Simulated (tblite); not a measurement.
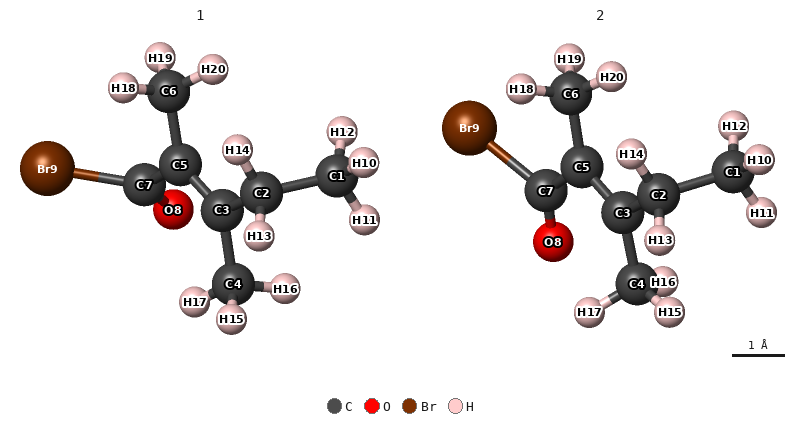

Two geometries of C$_{7}$H$_{11}$BrO, drawn at one scale. One is the start of a relaxation, the other its converged end. A ball-and-stick model, seen from a free direction.

Level of theory: GFN2-xTB geometry optimisation, gas phase (tblite). 

Which geometry has the lower energy?

Answer. Structure 2 is the relaxed one. Over 137 geometry steps the energy falls by 6.68 kcal/mol. The largest move after the best rigid fit is that of Br9, 0.97 Å. By element the largest moves are Br 0.97 Å, O 0.84 Å, H 0.77 Å, C 0.13 Å. Near-neighbour distances that change, for instance: C7–Br9 1.909 → 2.005 Å, C5–C7 1.492 → 1.448 Å, C7–O8 1.223 → 1.188 Å, C2–C3 1.535 → 1.501 Å. Among the angles between lasting bonds that change: C5–C7–O8 124.3° → 130.5°, C5–C7–Br9 119.2° → 114.1°, C6–C5–C7 114.7° → 118.6°. Groups turn about C3–C4 by about 40°, C5–C7 by about 40°.
